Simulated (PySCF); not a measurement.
# Core-level calculation, with input and output: C₃H₆

The run: core-level calculation of C₃H₆. Method and program: delta-SCF UKS SCAN, pcX-2 on the ionised atom, pcseg-1 elsewhere, spin-free X2C (PySCF 2.14.0).

Figures and captions count atoms from 1; the log counts them from 0 in places.

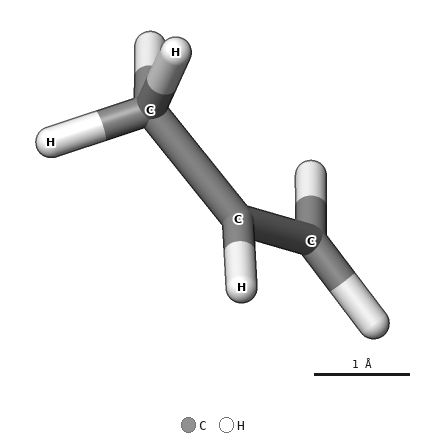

Figure 1. The input geometry (stick view, seen at a tilt). Bond lengths as drawn: C–C 1.33 to 1.49 Å and C–H 1.09 to 1.10 Å.

**Input**
```
{"job": {"kind": "xps"}, "charge": 0, "multiplicity": 1}
C      1.292273     0.125045    -0.268494
C      0.226053    -0.087263     0.504095
C     -1.196063    -0.008822     0.057936
H      1.186938     0.380534    -1.328345
H      2.308939     0.051654     0.126398
H      0.387333    -0.341193     1.560013
H     -1.748081     0.759276     0.625487
H     -1.274444     0.233859    -1.012166
H     -1.721215    -0.962560     0.233973
```

The first line tells a small driver script what to run in PySCF; the rest is the geometry in Å.

Run as:
```bash
OMP_NUM_THREADS=1 python <driver script> task.json out
```

**What the program printed**
```
ground state, core basis on atom 0 (C), 103 functions
  cycle   1  E = -117.82855474  |g| = 4.19e-01
  cycle   2  E = -117.80237870  |g| = 5.18e-01
  cycle   3  E = -117.87770074  |g| = 2.18e-02
  cycle   4  E = -117.87777874  |g| = 1.31e-02
  cycle   5  E = -117.87780901  |g| = 7.02e-03
  cycle   6  E = -117.87782112  |g| = 2.69e-03
  cycle   7  E = -117.87782229  |g| = 6.40e-04
  cycle   8  E = -117.87782239  |g| = 7.04e-05
  E(ground) = -117.88224702 Eh
hole in C 1s of atom 0
  cycle   1  E = -106.64443225  |g| = 1.50e+00
  cycle   2  E = -105.96764257  |g| = 1.80e+00
  cycle   3  E = -107.13956419  |g| = 4.00e-01
  cycle   4  E = -107.19246750  |g| = 2.06e-01
  cycle   5  E = -107.21398048  |g| = 4.86e-02
  cycle   6  E = -107.21511080  |g| = 1.74e-02
  cycle   7  E = -107.21527350  |g| = 8.19e-03
  cycle   8  E = -107.21532711  |g| = 2.59e-03
  cycle   9  E = -107.21534117  |g| = 1.37e-03
  cycle  10  E = -107.21534479  |g| = 3.50e-04
  E(ion) = -107.21899310 Eh   <S^2> = 0.7883   hole on atom = 1.000   binding energy = 290.162 eV
ground state, core basis on atom 1 (C), 103 functions
  cycle   1  E = -117.87812477  |g| = 6.26e-02
  cycle   2  E = -117.87733519  |g| = 6.19e-02
  cycle   3  E = -117.87796745  |g| = 3.81e-02
  cycle   4  E = -117.87835911  |g| = 5.08e-03
  cycle   5  E = -117.87836572  |g| = 4.58e-04
  E(ground) = -117.88294748 Eh
hole in C 1s of atom 1
  cycle   1  E = -106.62882085  |g| = 1.51e+00
  cycle   2  E = -105.87688441  |g| = 1.87e+00
  cycle   3  E = -107.08007477  |g| = 5.02e-01
  cycle   4  E = -107.15090567  |g| = 2.86e-01
  cycle   5  E = -107.19654352  |g| = 5.37e-02
  cycle   6  E = -107.19800332  |g| = 1.54e-02
  cycle   7  E = -107.19820111  |g| = 8.89e-03
  cycle   8  E = -107.19831572  |g| = 4.75e-03
  cycle   9  E = -107.19839910  |g| = 3.38e-03
  cycle  10  E = -107.19844142  |g| = 1.84e-03
  cycle  11  E = -107.19845343  |g| = 6.76e-04
  cycle  12  E = -107.19845525  |g| = 2.41e-04
  E(ion) = -107.20210109 Eh   <S^2> = 0.8296   hole on atom = 1.000   binding energy = 290.641 eV
ground state, core basis on atom 2 (C), 103 functions
  cycle   1  E = -117.87555269  |g| = 5.86e-02
  cycle   2  E = -117.87536376  |g| = 3.36e-02
  cycle   3  E = -117.87531625  |g| = 3.53e-02
  cycle   4  E = -117.87564153  |g| = 8.10e-03
  cycle   5  E = -117.87565857  |g| = 1.48e-04
  E(ground) = -117.88033972 Eh
hole in C 1s of atom 2
  cycle   1  E = -106.63337570  |g| = 1.50e+00
  cycle   2  E = -106.05689772  |g| = 1.74e+00
  cycle   3  E = -107.10665821  |g| = 4.07e-01
  cycle   4  E = -107.12293205  |g| = 3.33e-01
  cycle   5  E = -107.18571563  |g| = 4.68e-02
  cycle   6  E = -107.18660949  |g| = 1.60e-02
  cycle   7  E = -107.18674509  |g| = 6.04e-03
  cycle   8  E = -107.18677391  |g| = 1.80e-03
  cycle   9  E = -107.18678193  |g| = 1.34e-03
  cycle  10  E = -107.18679059  |g| = 1.05e-03
  cycle  11  E = -107.18679905  |g| = 8.22e-04
  cycle  12  E = -107.18680905  |g| = 4.20e-04
  E(ion) = -107.19042745 Eh   <S^2> = 0.7708   hole on atom = 1.000   binding energy = 290.887 eV
```

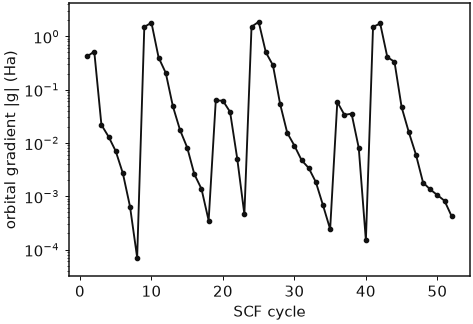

Figure 2. Convergence of the self-consistent field: orbital gradient |g| against the SCF cycle. All cycles printed in the log are drawn one after another.

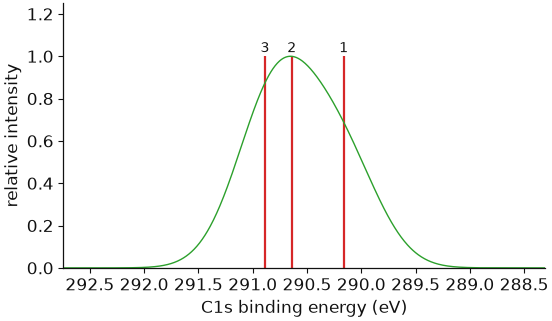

Figure 3. C1s binding energies by ΔSCF of the atoms computed, labelled by atom number, with a Gaussian envelope of 0.8 eV full width. They run from 290.16 eV (atom 1) to 290.89 eV (atom 3).

**Key numbers**

```json
{"quantity": "outcome", "value": "converged"}
{"quantity": "hardware", "value": "1 CPU thread, shared host"}
{"quantity": "wall time", "value": "12 s"}
{"quantity": "peak memory", "value": "0.35 GiB"}
```

Hardware: one thread of Intel Xeon Platinum 8375C. The machine was shared with other jobs.
